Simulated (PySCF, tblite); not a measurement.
# C₇H₈Br+, a complex of two parts: infrared bands, interaction energy and NMR shifts

Wanted: the infrared bands, interaction energy and NMR shifts for `c1ccc[cH+]cc1` with `Br`.

Programs: tblite 0.8.0 and PySCF 2.14.0. All values are calculated, for the isolated system unless a continuum is named. Atoms count from 0, parts from 1.

## 1. The system as given

16 atoms, charge 1, multiplicity 1; geometry: rigid parts in contact. Parts: 1 = atoms 0–13, `c1ccc[cH+]cc1`, charge 1; 2 = atoms 14–15, `Br`, charge 0.

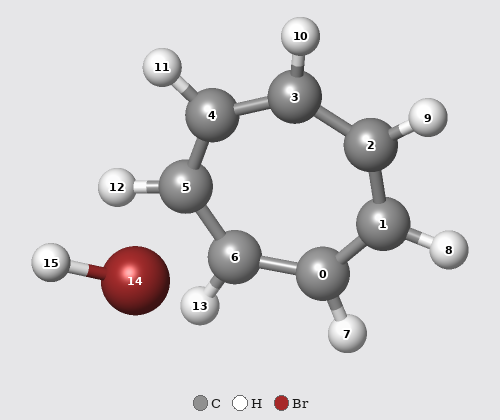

The starting geometry (carbon grey, hydrogen white, bromine red), atoms numbered.

## 2. Bringing the parts together with GFN1-xTB

Job settings and geometry (Å):

```
{"job": {"kind": "dock", "xc": "GFN1-xTB", "basis": "xTB"}, "charge": 1, "multiplicity": 1, "parts": [{"atoms": "0-13", "charge": 1, "multiplicity": 1}, {"atoms": "14-15", "charge": 0, "multiplicity": 1}]}
C      0.800733     1.389188    -0.032201
C     -0.583657     1.487912    -0.132477
C     -1.528399     0.466212    -0.133942
C     -1.322336    -0.906281    -0.033566
C     -0.120681    -1.596535     0.093007
C      1.172005    -1.084323     0.148290
C      1.581875     0.244258     0.091880
H      1.344317     2.330774    -0.054618
H     -0.979337     2.496848    -0.221909
H     -2.565065     0.781763    -0.224670
H     -2.219152    -1.520784    -0.057649
H     -0.202547    -2.679177     0.155498
H      1.967291    -1.819302     0.248776
H      2.654951     0.409446     0.153581
Br     1.149108    -0.965314     2.967820
H      1.487096    -2.167340     3.632814
```

Method: GFN1-xTB search for minima from random contacts, gas phase.

Started as:

```sh
> OMP_NUM_THREADS=1 python cluster_run.py task.json out
```

The driver reads the jobs from task.json and runs them one after another.

What it wrote:

```text
step      E/eV     max force
  0    -611.21921    0.480
  1    -611.22551    0.256
  2    -611.22859    0.166
  3    -611.23400    0.165
  4    -611.23562    0.155
  5    -611.24071    0.229
  6    -611.24641    0.234
  7    -611.25309    0.203
  8    -611.25766    0.166
  9    -611.26023    0.132
 10    -611.26198    0.089
 11    -611.26332    0.076
 12    -611.26422    0.079
 13    -611.26513    0.086
 14    -611.26643    0.103
 15    -611.26825    0.132
 16    -611.27016    0.112
 17    -611.27160    0.085
 18    -611.27264    0.077
 19    -611.27389    0.112
 20    -611.27589    0.150
 21    -611.27795    0.132
 22    -611.27929    0.064
 23    -611.27998    0.065
 24    -611.28053    0.074
 25    -611.28140    0.084
 26    -611.28250    0.082
 27    -611.28324    0.079
 28    -611.28358    0.035
 29    -611.28375    0.026
 30    -611.28391    0.027
 31    -611.28409    0.023
 32    -611.28428    0.023
 33    -611.28447    0.033
 34    -611.28470    0.034
 35    -611.28502    0.041
 36    -611.28539    0.035
 37    -611.28573    0.040
 38    -611.28601    0.042
 39    -611.28631    0.043
 40    -611.28675    0.078
 41    -611.28735    0.064
 42    -611.28790    0.090
 43    -611.28829    0.038
 44    -611.28855    0.043
 45    -611.28887    0.029
 46    -611.28920    0.024
 47    -611.28938    0.023
 48    -611.28942    0.020
 49    -611.28944    0.011

distinct minima (kcal/mol above the lowest): 0.00 0.44
binding energy -4.805 kcal/mol
```

Along the way:

| step | energy from step 0 (eV) | largest force (eV/Å) |
| --- | --- | --- |
| 0 | 0.0000 | 0.4798 |
| 2 | -0.0094 | 0.1661 |
| 4 | -0.0164 | 0.1553 |
| 6 | -0.0272 | 0.2345 |
| 8 | -0.0385 | 0.1664 |
| 10 | -0.0428 | 0.0883 |
| 12 | -0.0450 | 0.0794 |
| 14 | -0.0472 | 0.1034 |
| 16 | -0.0510 | 0.1120 |
| 18 | -0.0534 | 0.0766 |
| 20 | -0.0567 | 0.1505 |
| 22 | -0.0601 | 0.0645 |
| 24 | -0.0613 | 0.0735 |
| 26 | -0.0633 | 0.0817 |
| 28 | -0.0644 | 0.0352 |
| 30 | -0.0647 | 0.0271 |
| 32 | -0.0651 | 0.0233 |
| 34 | -0.0655 | 0.0345 |
| 36 | -0.0662 | 0.0352 |
| 38 | -0.0668 | 0.0417 |
| 40 | -0.0675 | 0.0779 |
| 42 | -0.0687 | 0.0902 |
| 44 | -0.0693 | 0.0436 |
| 46 | -0.0700 | 0.0238 |
| 48 | -0.0702 | 0.0206 |
| 49 | -0.0702 | 0.0110 |

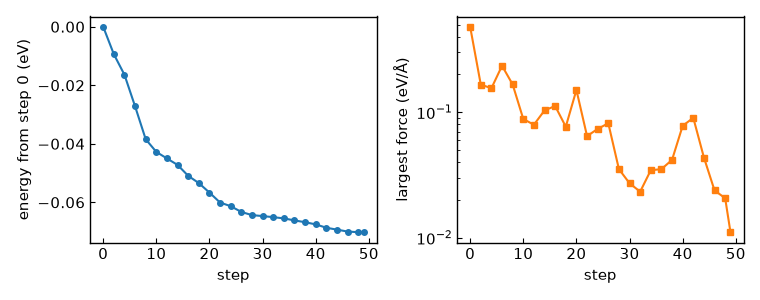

Energy and largest force along the relaxation.

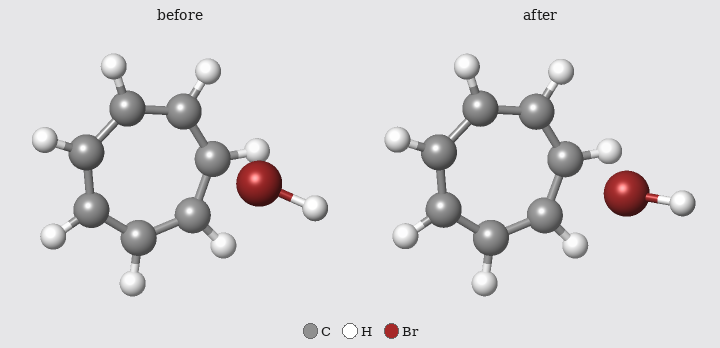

Before and after, at one scale.

Distances of close pairs at the start and the end, largest changes first:

| bond | before (Å) | after (Å) | change (Å) |
| --- | --- | --- | --- |
| C3–C4 | 1.392 | 1.389 | -0.003 |
| C0–C6 | 1.392 | 1.389 | -0.003 |
| C4–C5 | 1.392 | 1.394 | +0.003 |
| C5–C6 | 1.392 | 1.394 | +0.002 |
| C1–C2 | 1.392 | 1.389 | -0.002 |
| C0–C1 | 1.392 | 1.394 | +0.002 |
| C2–C3 | 1.392 | 1.394 | +0.002 |
| C5–H12 | 1.088 | 1.086 | -0.002 |

Contacts between the parts in the structure taken on (a selection, picked against the atoms' radii; other short pairs can be missing):

| atoms | distance (Å) | kind (by distance and angle) | angle (°) |
| --- | --- | --- | --- |
| C5···Br14 | 2.97 | inside the van der Waals sum | – |

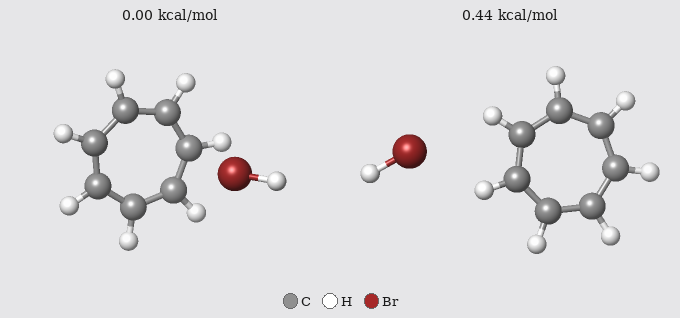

The minima found from 4 starts, with xTB energies counted from the lowest.

## 3. Harmonic vibrations: GFN1-xTB

Job settings and geometry (Å):

```
{"job": {"kind": "ir", "xc": "GFN1-xTB", "basis": "xTB"}, "charge": 1, "multiplicity": 1, "parts": [{"atoms": "0-13", "charge": 1, "multiplicity": 1}, {"atoms": "14-15", "charge": 0, "multiplicity": 1}]}
C      0.786630     1.408189    -0.056129
C     -0.598816     1.511533    -0.166519
C     -1.544847     0.494415    -0.176896
C     -1.342439    -0.881090    -0.082441
C     -0.145095    -1.574446     0.037897
C      1.151578    -1.067247     0.108277
C      1.564182     0.263509     0.062606
H      1.330844     2.349433    -0.070761
H     -0.990017     2.521747    -0.258656
H     -2.580197     0.812295    -0.272723
H     -2.240968    -1.492545    -0.113186
H     -0.227936    -2.657020     0.091853
H      1.944055    -1.805583     0.184747
H      2.637091     0.425153     0.131748
Br     1.166232    -1.342367     3.061240
H      1.725908    -2.098630     4.119578
```

Method: GFN1-xTB harmonic vibrations, gas phase.

What it wrote:

```text
mode    cm-1     km/mol
  1      12.1      2.29
  2      25.4      3.13
  3      88.8      9.24
  4     118.4     50.03
  5     148.2     50.78
  6     178.3      0.62
  7     200.8      9.10
  8     409.4      0.40
  9     410.0      0.01
 10     518.0      0.19
 11     519.6      0.08
 12     608.2     85.39
 13     822.4      5.30
 14     824.5      0.01
 15     835.7      0.02
 16     836.5      0.00
 17     908.7      2.25
 18     937.8      5.77
 19     948.3      0.04
 20     956.5      1.31
 21     959.3      0.02
 22    1018.9      1.25
 23    1021.3      0.01
 24    1191.7      0.00
 25    1194.2      0.63
 26    1221.6      0.00
 27    1222.6      0.19
 28    1333.1      0.01
 29    1416.7     55.24
 30    1417.2     44.56
 31    1474.3     30.93
 32    1494.7      1.06
 33    1554.4      0.01
 34    1562.1      2.06
 35    2748.7     30.67
 36    3082.8      0.00
 37    3084.5      0.06
 38    3088.1      0.03
 39    3091.1      0.64
 40    3096.7      3.39
 41    3099.8      3.00
 42    3108.6      1.73
```

The strongest bands and the atoms that carry them:

| cm⁻¹ | km/mol | atoms |
| --- | --- | --- |
| 118 | 50.0 | H15 95 % |
| 148 | 50.8 | H15 77 % |
| 608 | 85.4 | H12 17 %, H10 14 %, H7 14 %, H8 13 % |
| 1417 | 55.2 | H7 14 %, H10 13 %, H11 11 % |
| 1417 | 44.6 | H12 14 %, H9 13 %, H8 12 %, C5 12 % |
| 1474 | 30.9 | C2 24 %, C1 23 %, C0 18 %, C3 18 % |

Strongest bands of the parts alone (cm⁻¹, km/mol): part 1: 605 (114), 1417 (50), 1417 (50); part 2: 2763 (122).

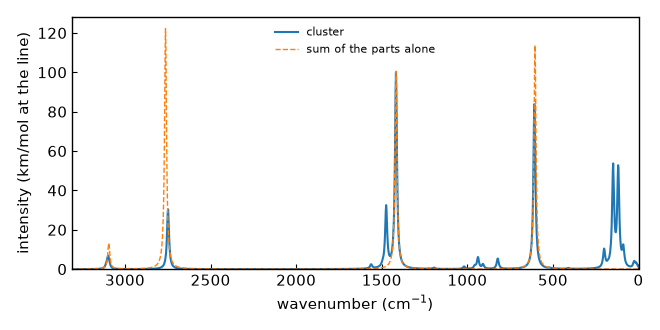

Infrared spectrum, unscaled, lines 14 cm⁻¹ wide, with the parts alone dashed.

On forming the cluster at 298.15 K and 1 atm (harmonic, kcal/mol): zero-point energy +0.55, all enthalpy terms beyond the electronic energy +0.90, −TΔS +5.79.

## 4. Counterpoise and decomposition: PBE0-D3(BJ)/def2-SVPD

The job, as its differences from that of step 3:

```diff
@@ -1,2 +1,2 @@
-{"job": {"kind": "ir", "xc": "GFN1-xTB", "basis": "xTB"}, "charge": 1, "multiplicity": 1, "parts": [{"atoms": "0-13", "charge": 1, "multiplicity": 1}, {"atoms": "14-15", "charge": 0, "multiplicity": 1}]}
+{"job": {"kind": "inter", "xc": "PBE0", "basis": "def2-SVPD", "disp": "d3bj", "pairs": false}, "charge": 1, "multiplicity": 1, "parts": [{"atoms": "0-13", "charge": 1, "multiplicity": 1}, {"atoms": "14-15", "charge": 0, "multiplicity": 1}]}
 C      0.786630     1.408189    -0.056129
```

Level: PBE0-D3(BJ)/def2-SVPD interaction energy, counterpoise and uncorrected, gas phase.

What it wrote:

```text
part 1, own basis, geometry of the cluster
coarse grid: 11944 points
cycle   1  E = -270.1054381725  dE =  1.264e+00  |g| = 1.225e-01  |ddm| = 9.478e+00
cycle   2  E = -270.1111319914  dE = -5.694e-03  |g| = 1.592e-02  |ddm| = 1.659e+00
cycle   3  E = -270.1111831372  dE = -5.115e-05  |g| = 1.069e-02  |ddm| = 1.795e-01
cycle   4  E = -270.1112059664  dE = -2.283e-05  |g| = 5.374e-03  |ddm| = 4.027e-02
cycle   5  E = -270.1112138269  dE = -7.861e-06  |g| = 1.325e-03  |ddm| = 1.736e-02
final grid: 116064 points
cycle   6  E = -270.1519236518  dE = -2.855e-05  |g| = 5.863e-03  |ddm| = 2.606e-01
cycle   7  E = -270.1519200416  dE =  3.610e-06  |g| = 6.811e-03  |ddm| = 4.612e-02
cycle   8  E = -270.1519328170  dE = -1.278e-05  |g| = 1.725e-03  |ddm| = 2.464e-02
cycle   9  E = -270.1519337475  dE = -9.305e-07  |g| = 2.462e-04  |ddm| = 5.181e-03
cycle  10  E = -270.1519337645  dE = -1.694e-08  |g| = 2.758e-05  |ddm| = 1.263e-03
cycle  11  E = -270.1519337645  dE = -7.026e-11  |g| = 2.298e-05  |ddm| = 1.732e-04
converged SCF energy = -270.1519337645

part 2, own basis, geometry of the cluster
coarse grid: 9808 points
cycle   1  E = -2574.1423018339  dE = -1.092e+00  |g| = 1.548e-01  |ddm| = 1.165e+00
cycle   2  E = -2574.1448048878  dE = -2.503e-03  |g| = 1.151e-01  |ddm| = 3.451e-01
cycle   3  E = -2574.1494815571  dE = -4.677e-03  |g| = 2.898e-02  |ddm| = 1.750e-01
cycle   4  E = -2574.1496275709  dE = -1.460e-04  |g| = 2.330e-03  |ddm| = 2.644e-02
cycle   5  E = -2574.1496281633  dE = -5.925e-07  |g| = 6.576e-04  |ddm| = 2.313e-03
final grid: 18448 points
cycle   6  E = -2574.1496131914  dE = -4.405e-08  |g| = 5.677e-04  |ddm| = 1.228e-03
cycle   7  E = -2574.1496132097  dE = -1.839e-08  |g| = 4.869e-04  |ddm| = 9.250e-04
cycle   8  E = -2574.1496132391  dE = -2.940e-08  |g| = 1.340e-05  |ddm| = 3.898e-04
cycle   9  E = -2574.1496132392  dE = -6.185e-11  |g| = 1.497e-06  |ddm| = 1.697e-05
converged SCF energy = -2574.1496132392

part 1, own basis, relaxed alone
coarse grid: 11944 points
cycle   1  E = -270.1055379708  dE =  1.265e+00  |g| = 1.225e-01  |ddm| = 9.487e+00
cycle   2  E = -270.1112369529  dE = -5.699e-03  |g| = 1.499e-02  |ddm| = 1.661e+00
cycle   3  E = -270.1112989926  dE = -6.204e-05  |g| = 6.806e-03  |ddm| = 1.764e-01
cycle   4  E = -270.1113107293  dE = -1.174e-05  |g| = 2.106e-03  |ddm| = 2.561e-02
cycle   5  E = -270.1113118602  dE = -1.131e-06  |g| = 6.145e-04  |ddm| = 1.085e-02
final grid: 116064 points
cycle   6  E = -270.1519973202  dE = -2.905e-05  |g| = 6.090e-03  |ddm| = 2.557e-01
cycle   7  E = -270.1519970336  dE =  2.866e-07  |g| = 6.248e-03  |ddm| = 4.789e-02
cycle   8  E = -270.1520076797  dE = -1.065e-05  |g| = 1.119e-03  |ddm| = 2.431e-02
cycle   9  E = -270.1520080414  dE = -3.618e-07  |g| = 3.193e-04  |ddm| = 3.761e-03
cycle  10  E = -270.1520080725  dE = -3.107e-08  |g| = 3.616e-05  |ddm| = 1.252e-03
cycle  11  E = -270.1520080726  dE = -1.143e-10  |g| = 3.030e-05  |ddm| = 2.207e-04
converged SCF energy = -270.1520080726

part 2, own basis, relaxed alone
coarse grid: 9808 points
cycle   1  E = -2574.1423259052  dE = -1.092e+00  |g| = 1.546e-01  |ddm| = 1.165e+00
cycle   2  E = -2574.1448306816  dE = -2.505e-03  |g| = 1.147e-01  |ddm| = 3.444e-01
cycle   3  E = -2574.1494734725  dE = -4.643e-03  |g| = 2.890e-02  |ddm| = 1.745e-01
cycle   4  E = -2574.1496190231  dE = -1.456e-04  |g| = 2.325e-03  |ddm| = 2.641e-02
cycle   5  E = -2574.1496196130  dE = -5.898e-07  |g| = 6.562e-04  |ddm| = 2.310e-03
final grid: 18448 points
cycle   6  E = -2574.1496017235  dE = -4.327e-08  |g| = 5.667e-04  |ddm| = 1.208e-03
cycle   7  E = -2574.1496017418  dE = -1.831e-08  |g| = 4.858e-04  |ddm| = 9.231e-04
cycle   8  E = -2574.1496017711  dE = -2.933e-08  |g| = 1.322e-05  |ddm| = 3.882e-04
cycle   9  E = -2574.1496017712  dE = -4.775e-11  |g| = 1.413e-06  |ddm| = 1.683e-05
converged SCF energy = -2574.1496017712

cluster
final grid: 134512 points
cycle   1  E = -2844.3006777187  dE = -6.718e-03  |g| = 6.460e-02  |ddm| = 2.026e+00
cycle   2  E = -2844.3006290891  dE =  4.863e-05  |g| = 6.799e-02  |ddm| = 3.644e-01
cycle   3  E = -2844.3020806968  dE = -1.452e-03  |g| = 1.271e-02  |ddm| = 2.429e-01
cycle   4  E = -2844.3021246905  dE = -4.399e-05  |g| = 3.909e-03  |ddm| = 4.496e-02
cycle   5  E = -2844.3021294205  dE = -4.730e-06  |g| = 1.144e-03  |ddm| = 1.555e-02
cycle   6  E = -2844.3021297719  dE = -3.514e-07  |g| = 2.534e-04  |ddm| = 4.896e-03
cycle   7  E = -2844.3021297887  dE = -1.679e-08  |g| = 1.010e-04  |ddm| = 1.022e-03
cycle   8  E = -2844.3021297913  dE = -2.662e-09  |g| = 1.940e-05  |ddm| = 3.921e-04
cycle   9  E = -2844.3021297914  dE = -1.046e-10  |g| = 9.910e-06  |ddm| = 9.945e-05
converged SCF energy = -2844.3021297914

part 1 in the basis of the cluster
final grid: 134512 points
cycle   1  E = -270.1526621121  dE = -7.253e-04  |g| = 2.179e-03  |ddm| = 1.068e+00
cycle   2  E = -270.1526639689  dE = -1.857e-06  |g| = 1.131e-03  |ddm| = 4.531e-02
cycle   3  E = -270.1526641996  dE = -2.307e-07  |g| = 6.107e-04  |ddm| = 8.172e-03
cycle   4  E = -270.1526642785  dE = -7.893e-08  |g| = 3.176e-04  |ddm| = 2.602e-03
cycle   5  E = -270.1526643101  dE = -3.157e-08  |g| = 3.926e-05  |ddm| = 1.028e-03
cycle   6  E = -270.1526643105  dE = -4.263e-10  |g| = 9.097e-06  |ddm| = 1.262e-04
converged SCF energy = -270.1526643105

part 2 in the basis of the cluster
final grid: 134512 points
cycle   1  E = -2574.1501916868  dE = -5.856e-04  |g| = 1.965e-03  |ddm| = 1.281e+00
cycle   2  E = -2574.1501927287  dE = -1.042e-06  |g| = 8.606e-04  |ddm| = 5.122e-02
cycle   3  E = -2574.1501927947  dE = -6.594e-08  |g| = 2.539e-04  |ddm| = 3.329e-03
cycle   4  E = -2574.1501928052  dE = -1.050e-08  |g| = 6.939e-05  |ddm| = 9.995e-04
cycle   5  E = -2574.1501928067  dE = -1.548e-09  |g| = 2.290e-06  |ddm| = 1.709e-04
cycle   6  E = -2574.1501928067  dE = -9.095e-13  |g| = 1.172e-06  |ddm| = 1.414e-05
converged SCF energy = -2574.1501928067

Interaction energy (kcal/mol)
  counterpoise       -1.703
  uncorrected        -2.528
  dispersion part    -2.159
  deformation         0.040
  binding            -1.663

Decomposition of the uncorrected value (kcal/mol)
  electrostatic      -5.403
  Pauli              10.161
  orbital            -5.127
  dispersion         -2.159

Charge of each part in the cluster: 0.965 0.035
```

It took 54 s on 1 thread of Arm Neoverse V2, shared host; peak memory 0.66 GiB.

Contacts at this geometry (a selection, picked against the atoms' radii; other short pairs can be missing):

| atoms | distance (Å) | kind (by distance and angle) | angle (°) |
| --- | --- | --- | --- |
| C5···Br14 | 2.97 | inside the van der Waals sum | – |

The decomposition goes in steps from the parts' own densities: electrostatics between them unchanged, then the rise on making their orbitals orthogonal (called Pauli here; it holds the exchange-correlation between the parts too, so it can be small or negative at long range), then orbital relaxation, then the dispersion term. Charges of the parts share the cluster's density out in proportion to the parts' own densities.

The SCF energies in the log hold no dispersion term; the tabulated energies do.

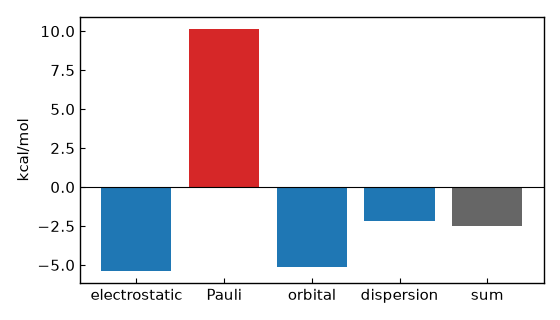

The terms of the uncorrected interaction energy.

The parts:

| part | SMILES | deformation (kcal/mol) | HOMO alone (eV) | charge in the cluster (e) |
| --- | --- | --- | --- | --- |
| 1 | c1ccc[cH+]cc1 | 0.05 | -13.85 | 0.965 |
| 2 | Br | -0.01 | -8.81 | 0.035 |

[end of part 1 of 3]
